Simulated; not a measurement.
# Molecular dynamics of AlH₃ClF (part 1 of 5)

- system: AlH₃ClF
- method: RKS PBE/6-31G*

It belongs to a series of runs on one base structure; here: dynamics from the highest image of the converged band.

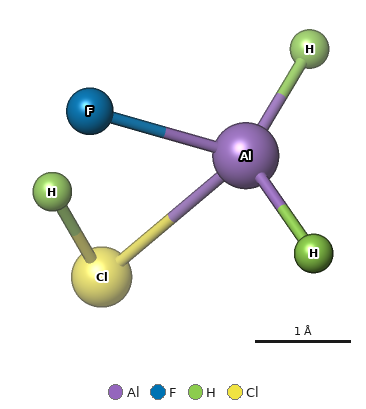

Fig. 1: The starting structure (ball-and-stick view, seen at a tilt). Sticks mark near contacts. Bond lengths as drawn: Al–Cl 2.44 Å, Al–F 1.80 Å, Al–H 1.59 Å and Cl–H 1.47 Å.

The input
```yaml
crystal:
  periodic: [false, false, false]
  atoms:
    - { symbol: Al, position_ang: [0.011232, -0.155337, 0.008507] }
    - { symbol: F, position_ang: [0.014282, 0.051949, 1.795697] }
    - { symbol: H, position_ang: [1.431291, 0.150157, -0.641596] }
    - { symbol: H, position_ang: [-1.430156, 0.07018, -0.626983] }
    - { symbol: Cl, position_ang: [0.07993, -2.433694, 0.877809] }
    - { symbol: H, position_ang: [0.052222, -1.284053, 1.786767] }
basis:
  gaussian: { orbitals: "6-31G*" }
hamiltonian:
  xc: pbe
md:
  timestep: 0.5
  n_steps: 200
  ensemble: nve
  temperature: 300.0
  initial_velocities: maxwell_boltzmann
  seed: 5315
```

Hardware: 1 thread of Intel Xeon @ 2.50GHz (Skylake/Cascade Lake), 64 GiB of memory available, shared host.

Launch command:
```bash
dft run input.yaml --threads 1 --pin off --max-ram 2048MiB --backend cpu --events-out ev --progress --plain --runs-dir out
```

Log
```
Engine: dft, x86_64-unknown-linux-gnu
Functional definition: PBE
  parameter kappa = 0.804
  parameter beta = 0.06672455060314922
  exchange = pbe_x(kappa = kappa, mu = beta*pi^2/3)
  correlation = pbe_c(beta = beta)
699 factors; their error is unknown
mean field evaluation 1: about -21872.5022 eV, gradient 3.0e1 eV
mean field evaluation 2: about -21868.5415 eV, gradient 6.1e1 eV
mean field evaluation 4: about -21874.1931 eV, gradient 2.1e0 eV
mean field evaluation 8: about -21874.1801 eV, gradient 3.1e-2 eV
mean field -21874.18011618 eV, -803.8612924177 hartree, gradient 4.1e-5 eV, S^2 0.000000; 0 other end points of the search recorded, 0 dependent functions left out
the calculation of the forces begins
reference -21874.18015933 eV, -803.8612940034 hartree; 21, 21 occupied and 38, 38 virtual orbitals, 699 factors
md step     0: t =     0.00 fs  T =   300.0 K  F+E_penalty+E_count = -21874.18011618 eV  E_kin = 0.155112 eV  conserved = -21874.02500418 eV  (23 SCF iters)
these checks for a lower state are left out or cut short: starts, cluster_reference, orbital_swaps, neighbouring_geometries, increment
699 factors; their error is unknown
mean field evaluation 16: about -21874.2041 eV, gradient 8.3e-4 eV
mean field -21874.17841513 eV, -803.8612299053 hartree, gradient 1.2e-5 eV, S^2 0.000000; 0 other end points of the search recorded, 0 dependent functions left out
the calculation of the forces begins
reference -21874.17845825 eV, -803.8612314900 hartree; 21, 21 occupied and 38, 38 virtual orbitals, 699 factors
md step     1: t =     0.50 fs  T =   296.8 K  F+E_penalty+E_count = -21874.17841513 eV  E_kin = 0.153432 eV  conserved = -21874.02498308 eV  (28 SCF iters)
[... from here on the SCF iterations and repeated set-up lines of each step are left out, up to the last step ...]
md step     2: t =     1.00 fs  T =   287.5 K  F+E_penalty+E_count = -21874.17359049 eV  E_kin = 0.148647 eV  conserved = -21874.02494387 eV  (27 SCF iters)
md step     3: t =     1.50 fs  T =   273.4 K  F+E_penalty+E_count = -21874.16622948 eV  E_kin = 0.141336 eV  conserved = -21874.02489324 eV  (28 SCF iters)
md step     4: t =     2.00 fs  T =   255.8 K  F+E_penalty+E_count = -21874.15710986 eV  E_kin = 0.132272 eV  conserved = -21874.02483739 eV  (28 SCF iters)
md step     5: t =     2.50 fs  T =   236.6 K  F+E_penalty+E_count = -21874.14709890 eV  E_kin = 0.122316 eV  conserved = -21874.02478245 eV  (28 SCF iters)
md step     6: t =     3.00 fs  T =   217.3 K  F+E_penalty+E_count = -21874.13706109 eV  E_kin = 0.112329 eV  conserved = -21874.02473251 eV  (28 SCF iters)
md step     7: t =     3.50 fs  T =   199.4 K  F+E_penalty+E_count = -21874.12778610 eV  E_kin = 0.103095 eV  conserved = -21874.02469134 eV  (27 SCF iters)
md step     8: t =     4.00 fs  T =   184.3 K  F+E_penalty+E_count = -21874.11993102 eV  E_kin = 0.095270 eV  conserved = -21874.02466092 eV  (22 SCF iters)
md step     9: t =     4.50 fs  T =   172.8 K  F+E_penalty+E_count = -21874.11398192 eV  E_kin = 0.089339 eV  conserved = -21874.02464289 eV  (22 SCF iters)
md step    10: t =     5.00 fs  T =   165.5 K  F+E_penalty+E_count = -21874.11022759 eV  E_kin = 0.085590 eV  conserved = -21874.02463799 eV  (21 SCF iters)
md step    11: t =     5.50 fs  T =   162.7 K  F+E_penalty+E_count = -21874.10874624 eV  E_kin = 0.084100 eV  conserved = -21874.02464635 eV  (21 SCF iters)
md step    12: t =     6.00 fs  T =   163.9 K  F+E_penalty+E_count = -21874.10940309 eV  E_kin = 0.084736 eV  conserved = -21874.02466759 eV  (22 SCF iters)
md step    13: t =     6.50 fs  T =   168.6 K  F+E_penalty+E_count = -21874.11185883 eV  E_kin = 0.087158 eV  conserved = -21874.02470049 eV  (20 SCF iters)
md step    14: t =     7.00 fs  T =   175.7 K  F+E_penalty+E_count = -21874.11559067 eV  E_kin = 0.090848 eV  conserved = -21874.02474310 eV  (27 SCF iters)
md step    15: t =     7.50 fs  T =   184.0 K  F+E_penalty+E_count = -21874.11992750 eV  E_kin = 0.095135 eV  conserved = -21874.02479215 eV  (27 SCF iters)
md step    16: t =     8.00 fs  T =   192.0 K  F+E_penalty+E_count = -21874.12410285 eV  E_kin = 0.099259 eV  conserved = -21874.02484357 eV  (28 SCF iters)
md step    17: t =     8.50 fs  T =   198.1 K  F+E_penalty+E_count = -21874.12732490 eV  E_kin = 0.102433 eV  conserved = -21874.02489165 eV  (28 SCF iters)
md step    18: t =     9.00 fs  T =   201.0 K  F+E_penalty+E_count = -21874.12886550 eV  E_kin = 0.103935 eV  conserved = -21874.02493009 eV  (24 SCF iters)
md step    19: t =     9.50 fs  T =   199.6 K  F+E_penalty+E_count = -21874.12816050 eV  E_kin = 0.103208 eV  conserved = -21874.02495235 eV  (28 SCF iters)
md step    20: t =    10.00 fs  T =   193.3 K  F+E_penalty+E_count = -21874.12491119 eV  E_kin = 0.099958 eV  conserved = -21874.02495285 eV  (27 SCF iters)
md step    21: t =    10.50 fs  T =   182.3 K  F+E_penalty+E_count = -21874.11916848 eV  E_kin = 0.094240 eV  conserved = -21874.02492846 eV  (28 SCF iters)
md step    22: t =    11.00 fs  T =   167.3 K  F+E_penalty+E_count = -21874.11137646 eV  E_kin = 0.086497 eV  conserved = -21874.02487991 eV  (28 SCF iters)
md step    23: t =    11.50 fs  T =   150.0 K  F+E_penalty+E_count = -21874.10235384 eV  E_kin = 0.077541 eV  conserved = -21874.02481325 eV  (27 SCF iters)
md step    24: t =    12.00 fs  T =   132.4 K  F+E_penalty+E_count = -21874.09319747 eV  E_kin = 0.068459 eV  conserved = -21874.02473863 eV  (27 SCF iters)
md step    25: t =    12.50 fs  T =   116.9 K  F+E_penalty+E_count = -21874.08511646 eV  E_kin = 0.060447 eV  conserved = -21874.02466971 eV  (27 SCF iters)
md step    26: t =    13.00 fs  T =   105.6 K  F+E_penalty+E_count = -21874.07922028 eV  E_kin = 0.054600 eV  conserved = -21874.02462000 eV  (26 SCF iters)
md step    27: t =    13.50 fs  T =   100.0 K  F+E_penalty+E_count = -21874.07631055 eV  E_kin = 0.051711 eV  conserved = -21874.02459945 eV  (27 SCF iters)
md step    28: t =    14.00 fs  T =   100.8 K  F+E_penalty+E_count = -21874.07672813 eV  E_kin = 0.052117 eV  conserved = -21874.02461128 eV  (27 SCF iters)
md step    29: t =    14.50 fs  T =   107.6 K  F+E_penalty+E_count = -21874.08029796 eV  E_kin = 0.055646 eV  conserved = -21874.02465218 eV  (28 SCF iters)
md step    30: t =    15.00 fs  T =   119.3 K  F+E_penalty+E_count = -21874.08637995 eV  E_kin = 0.061667 eV  conserved = -21874.02471303 eV  (27 SCF iters)
md step    31: t =    15.50 fs  T =   133.9 K  F+E_penalty+E_count = -21874.09400798 eV  E_kin = 0.069226 eV  conserved = -21874.02478209 eV  (27 SCF iters)
md step    32: t =    16.00 fs  T =   149.4 K  F+E_penalty+E_count = -21874.10207265 eV  E_kin = 0.077225 eV  conserved = -21874.02484771 eV  (27 SCF iters)
md step    33: t =    16.50 fs  T =   163.6 K  F+E_penalty+E_count = -21874.10950261 eV  E_kin = 0.084602 eV  conserved = -21874.02490106 eV  (28 SCF iters)
md step    34: t =    17.00 fs  T =   175.0 K  F+E_penalty+E_count = -21874.11540823 eV  E_kin = 0.090472 eV  conserved = -21874.02493667 eV  (27 SCF iters)
md step    35: t =    17.50 fs  T =   182.2 K  F+E_penalty+E_count = -21874.11917278 eV  E_kin = 0.094220 eV  conserved = -21874.02495251 eV  (27 SCF iters)
md step    36: t =    18.00 fs  T =   184.8 K  F+E_penalty+E_count = -21874.12049083 eV  E_kin = 0.095542 eV  conserved = -21874.02494913 eV  (24 SCF iters)
md step    37: t =    18.50 fs  T =   182.6 K  F+E_penalty+E_count = -21874.11936418 eV  E_kin = 0.094435 eV  conserved = -21874.02492911 eV  (27 SCF iters)
md step    38: t =    19.00 fs  T =   176.3 K  F+E_penalty+E_count = -21874.11606676 eV  E_kin = 0.091171 eV  conserved = -21874.02489579 eV  (27 SCF iters)
md step    39: t =    19.50 fs  T =   166.8 K  F+E_penalty+E_count = -21874.11109148 eV  E_kin = 0.086238 eV  conserved = -21874.02485351 eV  (27 SCF iters)
md step    40: t =    20.00 fs  T =   155.3 K  F+E_penalty+E_count = -21874.10508442 eV  E_kin = 0.080278 eV  conserved = -21874.02480649 eV  (28 SCF iters)
md step    41: t =    20.50 fs  T =   143.2 K  F+E_penalty+E_count = -21874.09877518 eV  E_kin = 0.074016 eV  conserved = -21874.02475917 eV  (27 SCF iters)
md step    42: t =    21.00 fs  T =   131.9 K  F+E_penalty+E_count = -21874.09290567 eV  E_kin = 0.068190 eV  conserved = -21874.02471565 eV  (28 SCF iters)
md step    43: t =    21.50 fs  T =   122.8 K  F+E_penalty+E_count = -21874.08816286 eV  E_kin = 0.063483 eV  conserved = -21874.02467956 eV  (28 SCF iters)
md step    44: t =    22.00 fs  T =   116.9 K  F+E_penalty+E_count = -21874.08511838 eV  E_kin = 0.060464 eV  conserved = -21874.02465403 eV  (20 SCF iters)
md step    45: t =    22.50 fs  T =   115.1 K  F+E_penalty+E_count = -21874.08417744 eV  E_kin = 0.059536 eV  conserved = -21874.02464143 eV  (20 SCF iters)
md step    46: t =    23.00 fs  T =   117.8 K  F+E_penalty+E_count = -21874.08553988 eV  E_kin = 0.060896 eV  conserved = -21874.02464339 eV  (21 SCF iters)
md step    47: t =    23.50 fs  T =   124.8 K  F+E_penalty+E_count = -21874.08917460 eV  E_kin = 0.064514 eV  conserved = -21874.02466047 eV  (21 SCF iters)
md step    48: t =    24.00 fs  T =   135.6 K  F+E_penalty+E_count = -21874.09481030 eV  E_kin = 0.070118 eV  conserved = -21874.02469228 eV  (20 SCF iters)
md step    49: t =    24.50 fs  T =   149.3 K  F+E_penalty+E_count = -21874.10194429 eV  E_kin = 0.077207 eV  conserved = -21874.02473708 eV  (21 SCF iters)
md step    50: t =    25.00 fs  T =   164.6 K  F+E_penalty+E_count = -21874.10987278 eV  E_kin = 0.085081 eV  conserved = -21874.02479155 eV  (27 SCF iters)
md step    51: t =    25.50 fs  T =   179.7 K  F+E_penalty+E_count = -21874.11774589 eV  E_kin = 0.092895 eV  conserved = -21874.02485109 eV  (27 SCF iters)
md step    52: t =    26.00 fs  T =   192.9 K  F+E_penalty+E_count = -21874.12464706 eV  E_kin = 0.099738 eV  conserved = -21874.02490877 eV  (27 SCF iters)
md step    53: t =    26.50 fs  T =   202.6 K  F+E_penalty+E_count = -21874.12969951 eV  E_kin = 0.104743 eV  conserved = -21874.02495693 eV  (28 SCF iters)
md step    54: t =    27.00 fs  T =   207.3 K  F+E_penalty+E_count = -21874.13218919 eV  E_kin = 0.107202 eV  conserved = -21874.02498719 eV  (28 SCF iters)
md step    55: t =    27.50 fs  T =   206.4 K  F+E_penalty+E_count = -21874.13169379 eV  E_kin = 0.106702 eV  conserved = -21874.02499219 eV  (25 SCF iters)
md step    56: t =    28.00 fs  T =   199.6 K  F+E_penalty+E_count = -21874.12819410 eV  E_kin = 0.103227 eV  conserved = -21874.02496730 eV  (27 SCF iters)
md step    57: t =    28.50 fs  T =   188.0 K  F+E_penalty+E_count = -21874.12214009 eV  E_kin = 0.097228 eV  conserved = -21874.02491253 eV  (27 SCF iters)
md step    58: t =    29.00 fs  T =   173.3 K  F+E_penalty+E_count = -21874.11444283 eV  E_kin = 0.089609 eV  conserved = -21874.02483414 eV  (27 SCF iters)
md step    59: t =    29.50 fs  T =   157.9 K  F+E_penalty+E_count = -21874.10637229 eV  E_kin = 0.081628 eV  conserved = -21874.02474438 eV  (27 SCF iters)
md step    60: t =    30.00 fs  T =   144.5 K  F+E_penalty+E_count = -21874.09936285 eV  E_kin = 0.074703 eV  conserved = -21874.02466024 eV  (27 SCF iters)
md step    61: t =    30.50 fs  T =   135.7 K  F+E_penalty+E_count = -21874.09475251 eV  E_kin = 0.070154 eV  conserved = -21874.02459831 eV  (27 SCF iters)
md step    62: t =    31.00 fs  T =   133.3 K  F+E_penalty+E_count = -21874.09351664 eV  E_kin = 0.068944 eV  conserved = -21874.02457281 eV  (22 SCF iters)
md step    63: t =    31.50 fs  T =   138.2 K  F+E_penalty+E_count = -21874.09605595 eV  E_kin = 0.071466 eV  conserved = -21874.02458990 eV  (20 SCF iters)
md step    64: t =    32.00 fs  T =   149.8 K  F+E_penalty+E_count = -21874.10210300 eV  E_kin = 0.077457 eV  conserved = -21874.02464602 eV  (20 SCF iters)
md step    65: t =    32.50 fs  T =   166.4 K  F+E_penalty+E_count = -21874.11077351 eV  E_kin = 0.086044 eV  conserved = -21874.02472955 eV  (20 SCF iters)
md step    66: t =    33.00 fs  T =   185.5 K  F+E_penalty+E_count = -21874.12074624 eV  E_kin = 0.095923 eV  conserved = -21874.02482361 eV  (28 SCF iters)
md step    67: t =    33.50 fs  T =   204.3 K  F+E_penalty+E_count = -21874.13052352 eV  E_kin = 0.105613 eV  conserved = -21874.02491076 eV  (26 SCF iters)
md step    68: t =    34.00 fs  T =   220.0 K  F+E_penalty+E_count = -21874.13870369 eV  E_kin = 0.113727 eV  conserved = -21874.02497619 eV  (26 SCF iters)
md step    69: t =    34.50 fs  T =   230.5 K  F+E_penalty+E_count = -21874.14420793 eV  E_kin = 0.119196 eV  conserved = -21874.02501204 eV  (28 SCF iters)
md step    70: t =    35.00 fs  T =   234.8 K  F+E_penalty+E_count = -21874.14641665 eV  E_kin = 0.121401 eV  conserved = -21874.02501599 eV  (28 SCF iters)
md step    71: t =    35.50 fs  T =   232.5 K  F+E_penalty+E_count = -21874.14521160 eV  E_kin = 0.120221 eV  conserved = -21874.02499107 eV  (28 SCF iters)
md step    72: t =    36.00 fs  T =   224.3 K  F+E_penalty+E_count = -21874.14093328 eV  E_kin = 0.115989 eV  conserved = -21874.02494408 eV  (27 SCF iters)
md step    73: t =    36.50 fs  T =   211.6 K  F+E_penalty+E_count = -21874.13428047 eV  E_kin = 0.109397 eV  conserved = -21874.02488322 eV  (28 SCF iters)
md step    74: t =    37.00 fs  T =   196.0 K  F+E_penalty+E_count = -21874.12618258 eV  E_kin = 0.101366 eV  conserved = -21874.02481701 eV  (27 SCF iters)
md step    75: t =    37.50 fs  T =   179.7 K  F+E_penalty+E_count = -21874.11766782 eV  E_kin = 0.092915 eV  conserved = -21874.02475271 eV  (25 SCF iters)
md step    76: t =    38.00 fs  T =   164.5 K  F+E_penalty+E_count = -21874.10974594 eV  E_kin = 0.085050 eV  conserved = -21874.02469609 eV  (27 SCF iters)
md step    77: t =    38.50 fs  T =   152.1 K  F+E_penalty+E_count = -21874.10331271 eV  E_kin = 0.078661 eV  conserved = -21874.02465149 eV  (21 SCF iters)
md step    78: t =    39.00 fs  T =   144.0 K  F+E_penalty+E_count = -21874.09907843 eV  E_kin = 0.074457 eV  conserved = -21874.02462172 eV  (21 SCF iters)
md step    79: t =    39.50 fs  T =   141.0 K  F+E_penalty+E_count = -21874.09751959 eV  E_kin = 0.072911 eV  conserved = -21874.02460852 eV  (21 SCF iters)
md step    80: t =    40.00 fs  T =   143.6 K  F+E_penalty+E_count = -21874.09884948 eV  E_kin = 0.074237 eV  conserved = -21874.02461236 eV  (21 SCF iters)
md step    81: t =    40.50 fs  T =   151.6 K  F+E_penalty+E_count = -21874.10300651 eV  E_kin = 0.078373 eV  conserved = -21874.02463326 eV  (21 SCF iters)
md step    82: t =    41.00 fs  T =   164.4 K  F+E_penalty+E_count = -21874.10965634 eV  E_kin = 0.084986 eV  conserved = -21874.02467025 eV  (21 SCF iters)
md step    83: t =    41.50 fs  T =   180.8 K  F+E_penalty+E_count = -21874.11820973 eV  E_kin = 0.093488 eV  conserved = -21874.02472132 eV  (27 SCF iters)
md step    84: t =    42.00 fs  T =   199.4 K  F+E_penalty+E_count = -21874.12785763 eV  E_kin = 0.103074 eV  conserved = -21874.02478322 eV  (28 SCF iters)
md step    85: t =    42.50 fs  T =   218.1 K  F+E_penalty+E_count = -21874.13762717 eV  E_kin = 0.112776 eV  conserved = -21874.02485116 eV  (28 SCF iters)
md step    86: t =    43.00 fs  T =   235.1 K  F+E_penalty+E_count = -21874.14646238 eV  E_kin = 0.121544 eV  conserved = -21874.02491868 eV  (27 SCF iters)
md step    87: t =    43.50 fs  T =   248.2 K  F+E_penalty+E_count = -21874.15333097 eV  E_kin = 0.128354 eV  conserved = -21874.02497728 eV  (27 SCF iters)
md step    88: t =    44.00 fs  T =   256.0 K  F+E_penalty+E_count = -21874.15735683 eV  E_kin = 0.132339 eV  conserved = -21874.02501783 eV  (28 SCF iters)
md step    89: t =    44.50 fs  T =   257.1 K  F+E_penalty+E_count = -21874.15796470 eV  E_kin = 0.132934 eV  conserved = -21874.02503118 eV  (28 SCF iters)
md step    90: t =    45.00 fs  T =   251.4 K  F+E_penalty+E_count = -21874.15501859 eV  E_kin = 0.130008 eV  conserved = -21874.02501060 eV  (26 SCF iters)
md step    91: t =    45.50 fs  T =   239.8 K  F+E_penalty+E_count = -21874.14892079 eV  E_kin = 0.123966 eV  conserved = -21874.02495434 eV  (26 SCF iters)
md step    92: t =    46.00 fs  T =   223.9 K  F+E_penalty+E_count = -21874.14063264 eV  E_kin = 0.115766 eV  conserved = -21874.02486666 eV  (27 SCF iters)
md step    93: t =    46.50 fs  T =   206.6 K  F+E_penalty+E_count = -21874.13158906 eV  E_kin = 0.106828 eV  conserved = -21874.02476094 eV  (26 SCF iters)
md step    94: t =    47.00 fs  T =   191.1 K  F+E_penalty+E_count = -21874.12348811 eV  E_kin = 0.098831 eV  conserved = -21874.02465679 eV  (26 SCF iters)
md step    95: t =    47.50 fs  T =   180.7 K  F+E_penalty+E_count = -21874.11798383 eV  E_kin = 0.093407 eV  conserved = -21874.02457643 eV  (25 SCF iters)
md step    96: t =    48.00 fs  T =   177.6 K  F+E_penalty+E_count = -21874.11634316 eV  E_kin = 0.091805 eV  conserved = -21874.02453859 eV  (27 SCF iters)
md step    97: t =    48.50 fs  T =   183.0 K  F+E_penalty+E_count = -21874.11915752 eV  E_kin = 0.094604 eV  conserved = -21874.02455324 eV  (21 SCF iters)
md step    98: t =    49.00 fs  T =   196.5 K  F+E_penalty+E_count = -21874.12619374 eV  E_kin = 0.101576 eV  conserved = -21874.02461765 eV  (22 SCF iters)
md step    99: t =    49.50 fs  T =   216.1 K  F+E_penalty+E_count = -21874.13643539 eV  E_kin = 0.111718 eV  conserved = -21874.02471774 eV  (28 SCF iters)
md step   100: t =    50.00 fs  T =   238.8 K  F+E_penalty+E_count = -21874.14830119 eV  E_kin = 0.123469 eV  conserved = -21874.02483189 eV  (28 SCF iters)
md step   101: t =    50.50 fs  T =   261.2 K  F+E_penalty+E_count = -21874.15997750 eV  E_kin = 0.135040 eV  conserved = -21874.02493745 eV  (27 SCF iters)
md step   102: t =    51.00 fs  T =   280.0 K  F+E_penalty+E_count = -21874.16977047 eV  E_kin = 0.144754 eV  conserved = -21874.02501617 eV  (27 SCF iters)
md step   103: t =    51.50 fs  T =   292.7 K  F+E_penalty+E_count = -21874.17639315 eV  E_kin = 0.151336 eV  conserved = -21874.02505719 eV  (27 SCF iters)
md step   104: t =    52.00 fs  T =   298.0 K  F+E_penalty+E_count = -21874.17913730 eV  E_kin = 0.154078 eV  conserved = -21874.02505904 eV  (28 SCF iters)
md step   105: t =    52.50 fs  T =   295.7 K  F+E_penalty+E_count = -21874.17791356 eV  E_kin = 0.152887 eV  conserved = -21874.02502612 eV  (28 SCF iters)
md step   106: t =    53.00 fs  T =   286.7 K  F+E_penalty+E_count = -21874.17318685 eV  E_kin = 0.148219 eV  conserved = -21874.02496740 eV  (28 SCF iters)
md step   107: t =    53.50 fs  T =   272.6 K  F+E_penalty+E_count = -21874.16583940 eV  E_kin = 0.140945 eV  conserved = -21874.02489392 eV  (29 SCF iters)
md step   108: t =    54.00 fs  T =   255.7 K  F+E_penalty+E_count = -21874.15700056 eV  E_kin = 0.132184 eV  conserved = -21874.02481624 eV  (27 SCF iters)
md step   109: t =    54.50 fs  T =   238.1 K  F+E_penalty+E_count = -21874.14787609 eV  E_kin = 0.123132 eV  conserved = -21874.02474426 eV  (28 SCF iters)
md step   110: t =    55.00 fs  T =   222.2 K  F+E_penalty+E_count = -21874.13959368 eV  E_kin = 0.114908 eV  conserved = -21874.02468547 eV  (27 SCF iters)
md step   111: t =    55.50 fs  T =   209.7 K  F+E_penalty+E_count = -21874.13307900 eV  E_kin = 0.108434 eV  conserved = -21874.02464546 eV  (28 SCF iters)
md step   112: t =    56.00 fs  T =   201.8 K  F+E_penalty+E_count = -21874.12896417 eV  E_kin = 0.104337 eV  conserved = -21874.02462764 eV  (28 SCF iters)
md step   113: t =    56.50 fs  T =   199.0 K  F+E_penalty+E_count = -21874.12753168 eV  E_kin = 0.102898 eV  conserved = -21874.02463319 eV  (28 SCF iters)
md step   114: t =    57.00 fs  T =   201.2 K  F+E_penalty+E_count = -21874.12869573 eV  E_kin = 0.104035 eV  conserved = -21874.02466097 eV  (25 SCF iters)
```

Time and hardware: the PBE/6-31G* dynamics run behind this (6 atoms in its input) took 4.6 min of wall time on one thread of Intel Xeon Platinum 8259CL (Skylake/Cascade Lake). The machine was shared, and the program was a development build.
